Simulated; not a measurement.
Geometry relaxation, with input and output: HfN₄H₈

System: HfN₄H₈, SMILES N[Hf](N)(N)N.
Method: wB97X-V/def2-SVP, RKS, core potentials def2-SVP.

The geometry comes from this level: PBE0-D4/def2-TZVP. Figures and captions count atoms from 1; the log counts them from 0 in places.

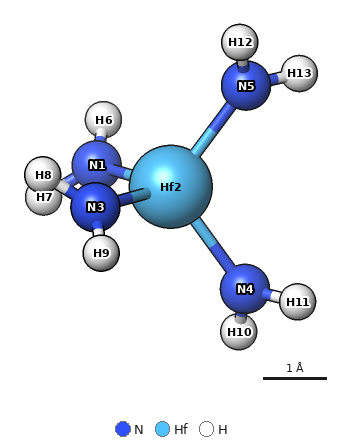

Fig. 1: The structure as given in the input (ball-and-stick view, seen at a tilt; atoms are numbered from 1 in the order of the input). Sticks mark near contacts. Bond lengths as drawn: Hf–N 2.05 Å and H–N 1.01 Å.

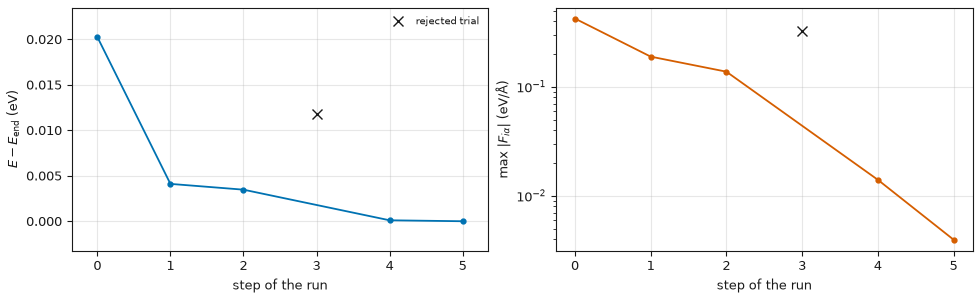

Fig. 2: Progress of the relaxation, step by step (the first geometry is step 0 here and step 1 in the log).

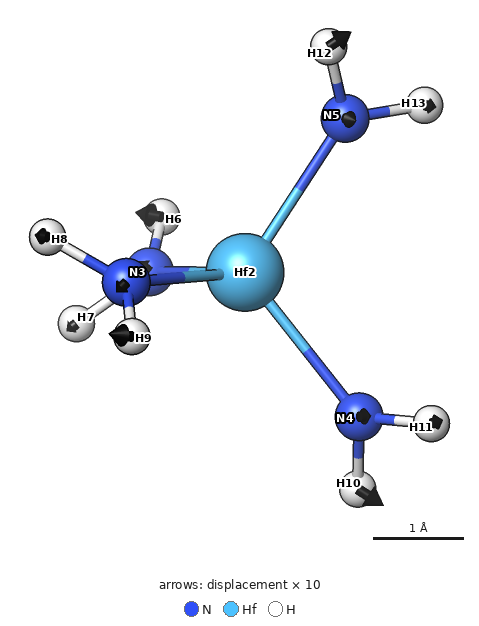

Fig. 3: The starting structure with the displacements as black arrows, magnified 10 times (ball-and-stick view, seen at a tilt). The two geometries are laid on each other by the best rigid fit. After 5 geometry steps the energy has fallen by 0.020 eV. Largest force component: 0.42 eV/Å at the start, 0.004 eV/Å at the end. The line search rejected the trial step at point 3 (counted from 0) and went back. The largest moves after the best rigid fit, 0.035 Å, are those of H6 and H10. By element the largest moves are H 0.035 Å, N 0.019 Å, Hf 0.001 Å. Among the contacts that change: N1–H6 1.010 → 1.019 Å, Hf2–N3 2.048 → 2.054 Å. (Atoms are counted from 1 in the order of the input.)

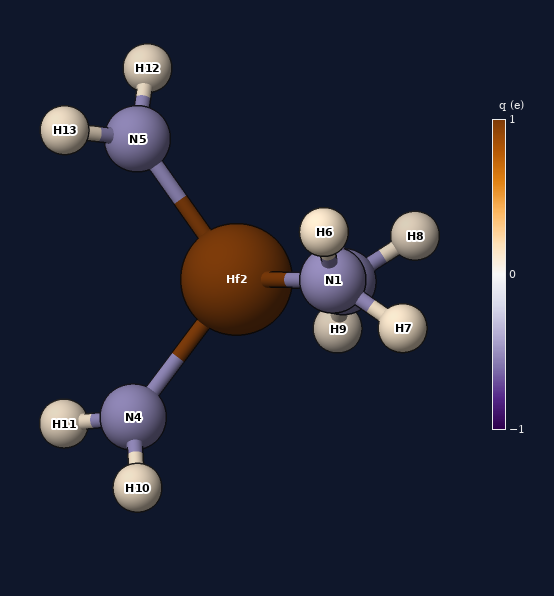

Fig. 4: Mulliken charges, as the colour of each atom (ball-and-stick view, seen on its broad side; atoms are numbered from 1 in the order of the input; Mulliken charges depend strongly on the basis). By element: N −0.51, Hf +0.98 and H +0.13 e.

The input and output of the run follow.

## The input
```yaml
crystal:
  periodic: [false, false, false]
  atoms:
    - symbol: N
      position_ang: [-1.892290, 0.539860, -0.567300]
    - symbol: Hf
      position_ang: [0.000170, -0.000190, 0.000180]
    - symbol: "N"
      position_ang: [-0.092830, -1.827950, 0.920030]
    - symbol: "N"
      position_ang: [1.218200, -0.104950, -1.643110]
    - symbol: "N"
      position_ang: [0.766900, 1.394050, 1.289870]
    - symbol: H
      position_ang: [-2.332080, 1.439560, -0.439190]
    - symbol: H
      position_ang: [-2.571790, -0.096310, -0.961490]
    - symbol: H
      position_ang: [-0.819050, -2.103730, 1.566890]
    - symbol: H
      position_ang: [0.512350, -2.620290, 0.761180]
    - symbol: H
      position_ang: [0.933270, -0.115740, -2.611560]
    - symbol: H
      position_ang: [2.228090, -0.081500, -1.605960]
    - symbol: H
      position_ang: [0.882860, 1.300200, 2.288380]
    - symbol: H
      position_ang: [1.166170, 2.276990, 1.002090]
basis:
  gaussian:
    orbitals: def2-SVP
hamiltonian:
  xc: {name: wB97X-V}
relax: {}
```

Launched with:
```bash
dft run molecule.yaml --threads 8 --pin off --max-ram 17400MiB --events-out events.jsonl --progress --plain --runs-dir runs
```

## The program's output
```
The last accepted step is kept in runs//last_step.txt (removed where the run ends without a failure and the disk answers)
Functional definition: wB97X-V
  name "wB97X-V"
  parameter omega = 0.3/bohr
  parameter cx = 0.167
  parameter cx1 = 0.603
  parameter cx2 = 1.194
  parameter css0 = 0.556
  parameter css1 = -0.257
  parameter cos0 = 1.219
  parameter cos1 = -1.850
  parameter b = 6.0
  parameter c = 0.01
  exchange = spin_sum(e_x_unif_sr(omega)*poly(b97_u_x, 1 - cx, cx1, cx2)) + cx*exact_x_sr(omega) + exact_x_lr(omega)
  correlation = spin_sum(e_c_pw_same_spin*poly(b97_u_same, css0, css1))
      + integral(e_c_pw_opposite_spin*poly(b97_u_opposite, cos0, cos1)) + vv10(b, c)
1423 factors; integrals over basis functions are off by at most 4.4e-4 eV
377 factors; integrals over basis functions are off by at most 3.4e-6 eV
mean field evaluation 1: about -7378.7240 eV, gradient 8.7e1 eV
mean field evaluation 2: about -7378.4491 eV, gradient 8.7e1 eV
mean field evaluation 4: about -7393.9248 eV, gradient 1.5e0 eV
mean field evaluation 8: about -7393.9593 eV, gradient 1.3e-2 eV
mean field -7393.95932928 eV, -271.7229935455 hartree, gradient 6.0e-5 eV, S^2 0.000000; 0 other end points of the search recorded, 0 dependent functions left out
the calculation of the forces begins
reference -7393.95932477 eV, -271.7229933795 hartree; 24, 24 occupied and 104, 104 virtual orbitals, 1423 factors
relax step   1: F+E_penalty+E_count = -7393.95932928 eV  Δ(F+E_penalty+E_count) = +0.000e0 eV  max|allowed force component| = 4.219e-1 eV/Å  Δτ_max = 0.0000 Å  (26 SCF iters, accepted)
these checks for a lower state are left out or cut short: starts, cluster_reference, orbital_swaps, neighbouring_geometries, increment
1423 factors; integrals over basis functions are off by at most 4.6e-4 eV
377 factors; integrals over basis functions are off by at most 3.3e-6 eV
mean field evaluation 16: about -7393.9087 eV, gradient 1.7e1 eV
mean field -7393.97547777 eV, -271.7235869914 hartree, gradient 1.6e-5 eV, S^2 0.000000; 0 other end points of the search recorded, 0 dependent functions left out
the calculation of the forces begins
reference -7393.97547324 eV, -271.7235868251 hartree; 24, 24 occupied and 104, 104 virtual orbitals, 1423 factors
relax step   2: F+E_penalty+E_count = -7393.97547777 eV  Δ(F+E_penalty+E_count) = -1.615e-2 eV  max|allowed force component| = 1.888e-1 eV/Å  Δτ_max = 0.0389 Å  (32 SCF iters, accepted)
these checks for a lower state are left out or cut short: starts, cluster_reference, orbital_swaps, neighbouring_geometries, increment
1423 factors; integrals over basis functions are off by at most 4.7e-4 eV
377 factors; integrals over basis functions are off by at most 3.3e-6 eV
mean field -7393.97611395 eV, -271.7236103706 hartree, gradient 1.1e-5 eV, S^2 0.000000; 0 other end points of the search recorded, 0 dependent functions left out
the calculation of the forces begins
reference -7393.97610943 eV, -271.7236102044 hartree; 24, 24 occupied and 104, 104 virtual orbitals, 1423 factors
relax step   3: F+E_penalty+E_count = -7393.97611395 eV  Δ(F+E_penalty+E_count) = -6.362e-4 eV  max|allowed force component| = 1.374e-1 eV/Å  Δτ_max = 0.0061 Å  (33 SCF iters, accepted)
these checks for a lower state are left out or cut short: starts, cluster_reference, orbital_swaps, neighbouring_geometries, increment
1423 factors; integrals over basis functions are off by at most 4.8e-4 eV
377 factors; integrals over basis functions are off by at most 3.3e-6 eV
mean field evaluation 32: about -7393.9675 eV, gradient 2.1e-1 eV
mean field -7393.96775795 eV, -271.7233032933 hartree, gradient 2.4e-5 eV, S^2 0.000000; 0 other end points of the search recorded, 0 dependent functions left out
the calculation of the forces begins
reference -7393.96775345 eV, -271.7233031279 hartree; 24, 24 occupied and 104, 104 virtual orbitals, 1423 factors
relax step   4: F+E_penalty+E_count = -7393.96775795 eV  Δ(F+E_penalty+E_count) = +8.356e-3 eV  max|allowed force component| = 3.215e-1 eV/Å  Δτ_max = 0.1006 Å  (30 SCF iters, rejected (line search))
these checks for a lower state are left out or cut short: starts, cluster_reference, orbital_swaps, neighbouring_geometries, increment
1423 factors; integrals over basis functions are off by at most 4.8e-4 eV
377 factors; integrals over basis functions are off by at most 3.3e-6 eV
mean field -7393.97947952 eV, -271.7237340529 hartree, gradient 1.7e-5 eV, S^2 0.000000; 0 other end points of the search recorded, 0 dependent functions left out
the calculation of the forces begins
reference -7393.97947500 eV, -271.7237338870 hartree; 24, 24 occupied and 104, 104 virtual orbitals, 1423 factors
relax step   5: F+E_penalty+E_count = -7393.97947952 eV  Δ(F+E_penalty+E_count) = -3.366e-3 eV  max|allowed force component| = 1.400e-2 eV/Å  Δτ_max = 0.0503 Å  (32 SCF iters, accepted)
these checks for a lower state are left out or cut short: starts, cluster_reference, orbital_swaps, neighbouring_geometries, increment
1423 factors; integrals over basis functions are off by at most 4.8e-4 eV
377 factors; integrals over basis functions are off by at most 3.3e-6 eV
mean field -7393.97958370 eV, -271.7237378815 hartree, gradient 1.1e-5 eV, S^2 0.000000; 0 other end points of the search recorded, 0 dependent functions left out
the calculation of the forces begins
reference -7393.97957918 eV, -271.7237377156 hartree; 24, 24 occupied and 104, 104 virtual orbitals, 1423 factors
relax step   6: F+E_penalty+E_count = -7393.97958370 eV  Δ(F+E_penalty+E_count) = -1.042e-4 eV  max|allowed force component| = 3.954e-3 eV/Å  Δτ_max = 0.0109 Å  (33 SCF iters, accepted)
1423 factors; integrals over basis functions are off by at most 4.8e-4 eV
377 factors; integrals over basis functions are off by at most 3.3e-6 eV
mean field evaluation 64: about -7393.9796 eV, gradient 3.3e-4 eV
mean field -7393.97958370 eV, -271.7237378815 hartree, gradient 1.1e-5 eV, S^2 0.000000; 1 other end points of the search recorded, 0 dependent functions left out
the calculation of the forces begins
reference -7393.97957918 eV, -271.7237377156 hartree; 24, 24 occupied and 104, 104 virtual orbitals, 1423 factors
Total energy: -7393.97957918 eV, -271.7237377156 hartree
Atom 0 at    -1.904561     0.536548    -0.552692 Å, force     0.001842     0.001157     0.002110 eV/Å
Atom 1 at     0.000216    -0.000063    -0.001175 Å, force     0.000400    -0.001863    -0.003954 eV/Å
Atom 2 at    -0.102806    -1.837832     0.910817 Å, force    -0.002697    -0.000609     0.001467 eV/Å
Atom 3 at     1.222589    -0.089934    -1.649961 Å, force    -0.000710     0.003205     0.001459 eV/Å
Atom 4 at     0.785138     1.390889     1.290702 Å, force    -0.000370     0.001059    -0.000252 eV/Å
Atom 5 at    -2.366871     1.436679    -0.435795 Å, force    -0.000137     0.001155    -0.000924 eV/Å
Atom 6 at    -2.579924    -0.106579    -0.966366 Å, force    -0.000013    -0.002070    -0.000253 eV/Å
Atom 7 at    -0.836514    -2.104792     1.567625 Å, force     0.001417    -0.000903    -0.000550 eV/Å
Atom 8 at     0.502592    -2.646295     0.778433 Å, force    -0.000478     0.000314    -0.000165 eV/Å
Atom 9 at     0.959448    -0.108960    -2.633854 Å, force    -0.000865    -0.001196     0.000309 eV/Å
Atom 10 at     2.241661    -0.076018    -1.602732 Å, force     0.000766     0.000187     0.000433 eV/Å
Atom 11 at     0.904603     1.319890     2.299823 Å, force     0.000818     0.000485     0.000674 eV/Å
Atom 12 at     1.174397     2.286468     0.995186 Å, force     0.000027    -0.000921    -0.000353 eV/Å
Dipole moment:    -0.000125    -0.000027    -0.000142 e Å
```

## Trajectory as extended XYZ (Å, eV, eV/Å), 6 frames, from step=1 to step=6
```
13
Properties=species:S:1:pos:R:3:forces:R:3 step=1 energy=-7393.95933
N    -1.8923    0.5399   -0.5673    0.3761  -0.0921   0.1162
Hf    0.0002   -0.0002    0.0002   -0.0001   0.0011  -0.0014
N    -0.0928   -1.8279    0.9200    0.0304   0.3554  -0.1873
N     1.2182   -0.1050   -1.6431   -0.2524   0.0171   0.3165
N     0.7669    1.3941    1.2899   -0.1552  -0.2831  -0.2415
H    -2.3321    1.4396   -0.4392   -0.2311   0.3555   0.0231
H    -2.5718   -0.0963   -0.9615   -0.3030  -0.2261  -0.1727
H    -0.8190   -2.1037    1.5669   -0.2730  -0.1469   0.2750
H     0.5123   -2.6203    0.7612    0.2249  -0.3602  -0.0228
H     0.9333   -0.1157   -2.6116   -0.0625  -0.0109  -0.4219
H     2.2281   -0.0815   -1.6060    0.4152  -0.0017  -0.0264
H     0.8829    1.3002    2.2884    0.0679   0.0173   0.4194
H     1.1662    2.2770    1.0021    0.1627   0.3746  -0.0763
13
Properties=species:S:1:pos:R:3:forces:R:3 step=2 energy=-7393.97548
N    -1.9071    0.5404   -0.5518    0.1869  -0.0494   0.0011
Hf    0.0001   -0.0007    0.0003   -0.0023  -0.0025   0.0019
N    -0.1016   -1.8441    0.9095    0.0274   0.1888  -0.0427
N     1.2212   -0.0891   -1.6536   -0.1121  -0.0318   0.1650
N     0.7867    1.3907    1.2965   -0.1103  -0.1016  -0.1268
H    -2.3490    1.4495   -0.4415   -0.0703   0.0560   0.0039
H    -2.5760   -0.0855   -0.9986   -0.0409  -0.0108   0.0114
H    -0.8028   -2.1065    1.6010   -0.0305  -0.0343   0.0038
H     0.5148   -2.6400    0.7664    0.0234  -0.0871   0.0047
H     0.9394   -0.1118   -2.6303    0.0137   0.0047  -0.0930
H     2.2391   -0.1137   -1.6162    0.0431   0.0229  -0.0201
H     0.8937    1.3074    2.3042    0.0333   0.0238   0.0831
H     1.1415    2.3035    1.0141    0.0386   0.0214   0.0076
13
Properties=species:S:1:pos:R:3:forces:R:3 step=3 energy=-7393.97611
N    -1.9057    0.5411   -0.5501    0.1255  -0.0588  -0.0263
Hf    0.0001   -0.0009    0.0006   -0.0007  -0.0025  -0.0068
N    -0.0999   -1.8437    0.9070    0.0075   0.1374  -0.0012
N     1.2191   -0.0883   -1.6533   -0.0555  -0.0348   0.1343
N     0.7863    1.3879    1.2974   -0.0849  -0.0451  -0.1029
H    -2.3534    1.4472   -0.4392   -0.0579   0.0705   0.0136
H    -2.5726   -0.0839   -1.0025   -0.0190  -0.0117   0.0221
H    -0.7998   -2.1019    1.6019   -0.0322  -0.0210  -0.0036
H     0.5108   -2.6445    0.7672    0.0374  -0.0800  -0.0107
H     0.9425   -0.1086   -2.6313   -0.0080   0.0057  -0.0978
H     2.2375   -0.1173   -1.6153    0.0273   0.0256  -0.0050
H     0.8985    1.3108    2.3049    0.0263   0.0038   0.0880
H     1.1366    2.3021    1.0126    0.0343   0.0110  -0.0036
13
Properties=species:S:1:pos:R:3:forces:R:3 step=4 energy=-7393.96776 accepted=F
N    -1.8982    0.5387   -0.5678   -0.3215  -0.2167  -0.0407
Hf    0.0015    0.0005    0.0001    0.0020   0.0069  -0.0088
N    -0.0950   -1.8329    0.9210   -0.3042  -0.1908   0.1570
N     1.2257   -0.1005   -1.6466    0.3034   0.0919  -0.0331
N     0.7728    1.3986    1.2924    0.2228   0.2504  -0.0527
H    -2.3714    1.4341   -0.4452    0.0550  -0.0402  -0.0172
H    -2.5977   -0.1291   -0.9179    0.2605   0.2249   0.0760
H    -0.8712   -2.1174    1.5327    0.2779   0.1184  -0.1684
H     0.4952   -2.6531    0.7812   -0.0113   0.0690   0.0079
H     0.9670   -0.1174   -2.6329   -0.0020  -0.0104   0.0549
H     2.2490   -0.0272   -1.5997   -0.2856  -0.0581  -0.0033
H     0.9057    1.3346    2.3017   -0.0305  -0.0103  -0.0568
H     1.2166    2.2712    0.9811   -0.1665  -0.2350   0.0853
13
Properties=species:S:1:pos:R:3:forces:R:3 step=5 energy=-7393.97948
N    -1.9027    0.5387   -0.5535   -0.0050   0.0066   0.0038
Hf    0.0014   -0.0015   -0.0043   -0.0010   0.0012   0.0071
N    -0.1030   -1.8371    0.9120    0.0053  -0.0054  -0.0067
N     1.2253   -0.0905   -1.6530   -0.0005  -0.0011  -0.0081
N     0.7810    1.3884    1.2910    0.0087  -0.0082   0.0094
H    -2.3636    1.4395   -0.4338    0.0045  -0.0107  -0.0035
H    -2.5806   -0.1040   -0.9635   -0.0049  -0.0016  -0.0051
H    -0.8358   -2.1012    1.5710   -0.0012  -0.0003  -0.0005
H     0.5013   -2.6469    0.7813   -0.0039   0.0054  -0.0001
H     0.9613   -0.1171   -2.6368    0.0025   0.0018   0.0140
H     2.2444   -0.0681   -1.6074   -0.0064  -0.0010   0.0018
H     0.9070    1.3126    2.2992   -0.0032   0.0016  -0.0092
H     1.1638    2.2872    0.9978    0.0050   0.0118  -0.0027
13
Properties=species:S:1:pos:R:3:forces:R:3 step=6 energy=-7393.97958
N    -1.9046    0.5365   -0.5527    0.0018   0.0012   0.0021
Hf    0.0002   -0.0001   -0.0012    0.0004  -0.0019  -0.0040
N    -0.1028   -1.8378    0.9108   -0.0027  -0.0006   0.0015
N     1.2226   -0.0899   -1.6500   -0.0007   0.0032   0.0015
N     0.7851    1.3909    1.2907   -0.0004   0.0011  -0.0003
H    -2.3669    1.4367   -0.4358   -0.0001   0.0012  -0.0009
H    -2.5799   -0.1066   -0.9664    0.0000  -0.0021  -0.0003
H    -0.8365   -2.1048    1.5676    0.0014  -0.0009  -0.0006
H     0.5026   -2.6463    0.7784   -0.0005   0.0003  -0.0002
H     0.9594   -0.1090   -2.6339   -0.0009  -0.0012   0.0003
H     2.2417   -0.0760   -1.6027    0.0008   0.0002   0.0004
H     0.9046    1.3199    2.2998    0.0008   0.0005   0.0007
H     1.1744    2.2865    0.9952    0.0000  -0.0009  -0.0004
```

## Key numbers

```json
{"quantity": "outcome", "value": "converged"}
{"quantity": "total energy", "value": "−271.723738 hartree"}
{"quantity": "basis functions", "value": "128"}
{"quantity": "largest force", "value": "0.004 eV/Å"}
{"quantity": "SCF solution under orbital rotations", "value": "stable"}
{"quantity": "dipole moment", "value": "0.00 D"}
{"quantity": "hardware", "value": "8 threads of Arm Neoverse V1, 24 GiB of memory available, shared host"}
{"quantity": "wall time", "value": "29 s (CPU time 3.5 min)"}
{"quantity": "peak memory", "value": "0.48 GiB"}
```
